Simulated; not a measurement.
# Where Cs sits on Pt(111)

Cs atoms on one face of a Pt(111) slab of four planes, one for every four atoms of the outermost plane. The atoms were relaxed with PBE. Deeper planes are drawn paler.

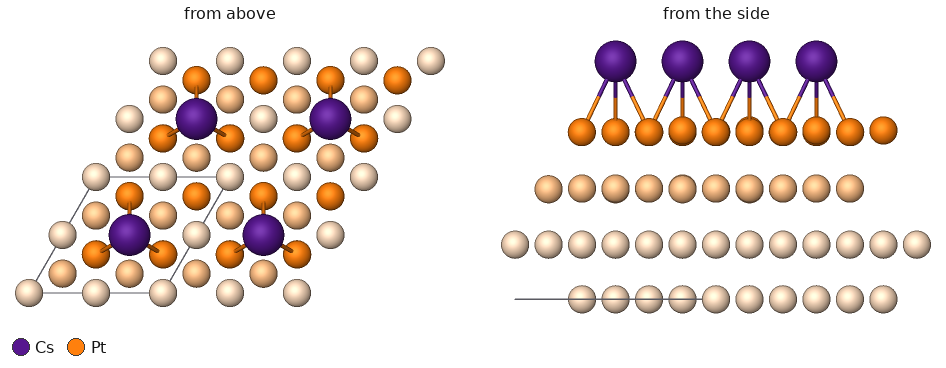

Each Cs sits in a hollow between three atoms, 2.91 Å above the outermost plane of Pt, with Cs–Pt distances of 3.34 Å. No atom of the second plane lies below it, which makes it the fcc hollow. Whether another site would be lower in energy isn't told by this run.

Cost of the run (relaxation of atoms and DOS, PBE, CsPt16, 17 atoms, k-mesh 6×6×1, cutoff 420 eV): 3.9 min of wall time on 4 threads of Arm Neoverse V1, shared host.
